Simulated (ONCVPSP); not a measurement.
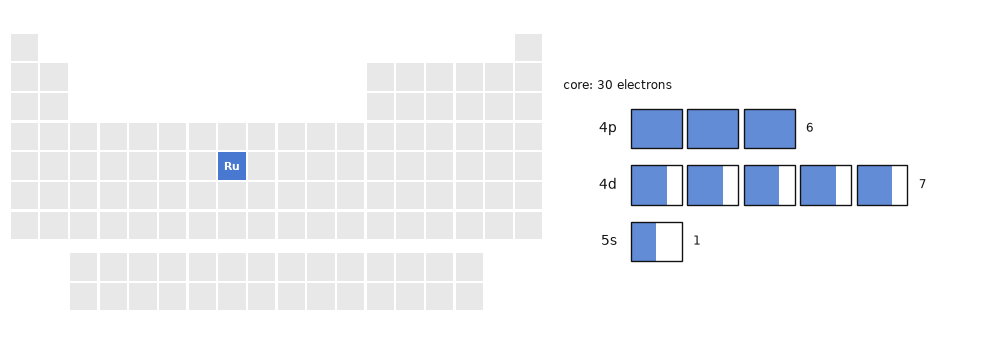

*Left, the place of ruthenium in the periodic table; right, the valence shells of the reference configuration: a box for each of the 2l + 1 orbitals, shaded by the share of the shell that is filled, with the electron count at the right.*

# Run report: Ru, pseudopotential generation

- system: ruthenium (Ru, Z = 44), core [Ar] 3d10 4s2, reference valence 4p6 4d7 5s1, valence charge 14.
- method: ONCV potential, PBEsol, non-relativistic, made with ONCVPSP 4.0.1

## Outcome

| quantity | value |
| --- | --- |
| outcome | ended with an error |
| hardware | 1 CPU thread, shared host |

## Diagnosis

The generator stopped with the message “ERROR pspot: first pseudo wave function has node, program will stop”. In words: the optimised pseudo-wave of the first projector has a node, so the radial equation cannot be inverted for a potential. It was at work on the s channel when it stopped.

## Input file
```
# ATOM AND REFERENCE CONFIGURATION
# atsym  z   nc   nv     iexc    psfile
  Ru 44.00    7    3  -116133      upf
#
#   n    l    f
    1    0    2.00
    2    0    2.00
    2    1    6.00
    3    0    2.00
    3    1    6.00
    3    2   10.00
    4    0    2.00
    4    1    6.00
    4    2    7.00
    5    0    1.00
#
# PSEUDOPOTENTIAL AND OPTIMIZATION
# lmax
    2
#
#   l,   rc,      ep,       ncon, nbas, qcut
    0    2.45    0.00    4    7    2.90
    1    1.25    0.00    5   10    6.90
    2    2.20    0.00    4    8    7.70
#
# LOCAL POTENTIAL
# lloc, lpopt,  rc(5),   dvloc0
    4    5    1.05    0.00
#
# VANDERBILT-KLEINMAN-BYLANDER PROJECTORs
# l, nproj, debl
    0    2    2.00
    1    3    0.90
    2    1    3.90
#
# MODEL CORE CHARGE
# icmod, fcfact, rcfact
    3    2.00    1.20
#
# LOG DERIVATIVE ANALYSIS
# epsh1, epsh2, depsh
   -3.00    5.00    0.02
#
# OUTPUT GRID
# rlmax, drl
    6.00    0.01
#
# TEST CONFIGURATIONS
# ncnf
    4
# nvcnf
#   n    l    f
    3
    4    1    6.00
    4    2    7.00
    5    0    0.00
#
    3
    4    1    6.00
    4    2    6.00
    5    0    0.00
#
    3
    4    1    6.00
    4    2    5.00
    5    0    0.00
#
    4
    4    1    6.00
    4    2    6.00
    5    0    1.00
    5    1    1.00
#
```

The log's header says scalar-relativistic, as this program prints it for non-relativistic runs too.

Launched with:
```bash
oncvpspnr.x < Ru.dat > Ru.out
```

## Log (extracts)
```
ONCVPSP  (Optimized Norm-Conservinng Vanderbilt PSeudopotential)
scalar-relativistic version 4.0.1

#   n    l    f        energy (Ha)
    1    0    2.00    -7.8346858E+02
    2    0    2.00    -1.1059034E+02
    2    1    6.00    -1.0233551E+02
    3    0    2.00    -1.9384998E+01
    3    1    6.00    -1.6146443E+01
    3    2   10.00    -1.0183063E+01
    4    0    2.00    -2.6248651E+00
    4    1    6.00    -1.6622146E+00
    4    2    7.00    -2.0354871E-01
    5    0    1.00    -1.4405122E-01

Reference configufation results
  iterations    30
  all-electron total energy (Ha)   -4.44096293D+03

Begin loop to  construct optimized pseudo wave functions
and semi-local pseudopoentials for all angular momenta

   Wellstate for l =  0  n =  7
     eigenvalue =   1.8559
     asymptotic potential =   2.3559
     half-point radius =  4.6827

Calculating optimized projector #   1

 for l=   0

    Fraction of norm inside rc  0.214587
    Optimizing pswf for qcut=   2.91 a_B^-1,  ecut=   4.22 Ha
    Residual kinetic energy error=  7.03D-05 Ha
 ERROR pspot:  first pseudo wave function has node,          program will stop
 ERROR pspot: try changing psp parameters for this l
```

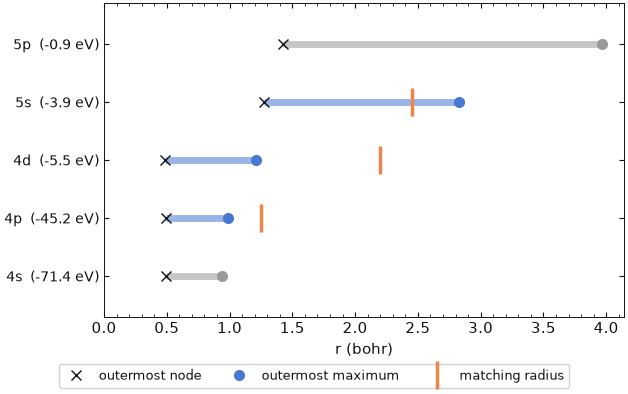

*Outer shells of the all-electron reference atom: each bar runs from the outermost node (or the nucleus) to the outermost maximum of u(r); the tick is the radius chosen for the pseudo-wave. Shells without a tick have no pseudo-wave of their own. Levels, nodes and maxima are from ld1.x, non-relativistic.*

- Radii against the shells: 4p: 1.25 bohr, outside the maximum; 4d: 2.20 bohr, outside the maximum; 5s: 2.45 bohr, between node and maximum.

Timing: the ONCVPSP run behind this lasted 0.37 s of wall time on one thread (processor not recorded).
